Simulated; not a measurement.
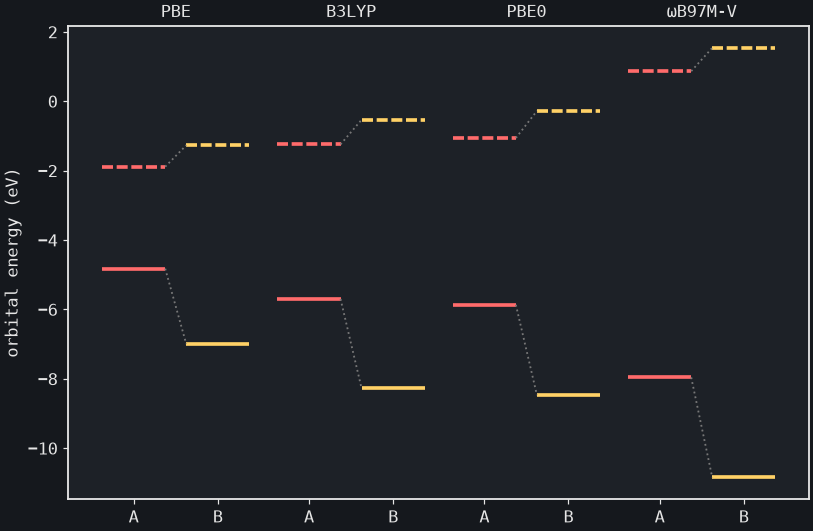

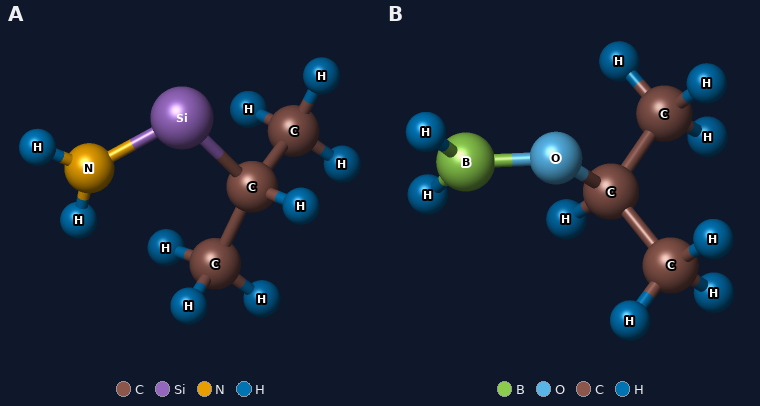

One change: A, C₃H₉NSi (SMILES CC(C)[Si]N), becomes B, C₃H₉BO (SMILES BOC(C)C). SiNH₂ (bound through Si) on C is replaced by BH₂O (bound through O). HOMO (solid) and LUMO (dashed) computed in def2-TZVPP at PBE0-D4/def2-TZVP geometries, both minima by their frequencies, gas phase. Empty levels above zero depend strongly on the basis.

What does the change do to HOMO and LUMO?

PBE: the HOMO falls by 2.17 eV, the LUMO rises by 0.62 eV, and the separation goes from 2.94 to 5.73 eV. B3LYP: the HOMO falls by 2.58 eV, the LUMO rises by 0.71 eV, and the separation goes from 4.46 to 7.74 eV. PBE0: the HOMO falls by 2.60 eV, the LUMO rises by 0.78 eV, and the separation goes from 4.81 to 8.19 eV. ωB97M-V: the HOMO falls by 2.88 eV, the LUMO rises by 0.67 eV, and the separation goes from 8.83 to 12.38 eV.

Do the functionals agree on the effect?

They agree on the direction for both levels; the HOMO shift lies between −2.88 and −2.17 eV and the LUMO shift between 0.62 and 0.78 eV, while the separations themselves differ by up to 6.7 eV between functionals.

Known limits of this run: one conformer of each flexible molecule.
